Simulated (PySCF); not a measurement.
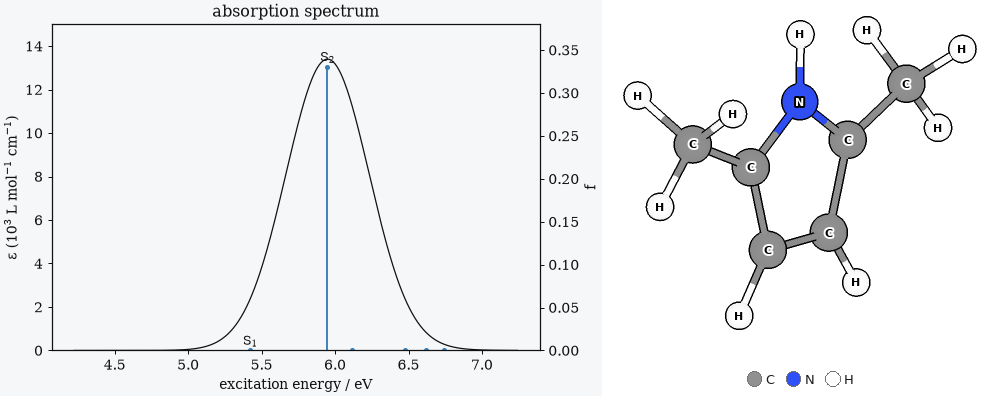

Computed absorption of C₆H₉N (2,5-dimethylpyrrole), SMILES Cc1ccc(C)[nH]1. Vertical TDDFT excitations, CAM-B3LYP/def2-SVPD (IEF-PCM cyclohexane) in PySCF 2.14.0, at a PBE0-D3(BJ)/def2-SVP geometry (no frequency check). The lowest 6 singlet states are shown; each is broadened by a Gaussian of 1/e half-width 0.40 eV. Sticks give oscillator strengths (right axis).

Does any vertical transition fall in the visible?

No singlet lies below 3.1 eV (beyond 400 nm), so at this level no vertical transition falls in the visible.

Where is the lowest singlet, and is it bright?

S1 lies at 5.42 eV (229 nm) with f = 0.000, mainly HOMO → LUMO (94 %); it is dark or nearly so.

Which of the computed transitions is the brightest, and what character does the calculation give it?

S2 at 5.95 eV (208 nm), f = 0.331, mainly HOMO → LUMO+2 (97 %).

Caveats: core orbitals are frozen in the response.

Run time: the TDDFT CAM-B3LYP/def2-SVPD run behind this (16 atoms in its input) took 58 s on one thread (processor not recorded).
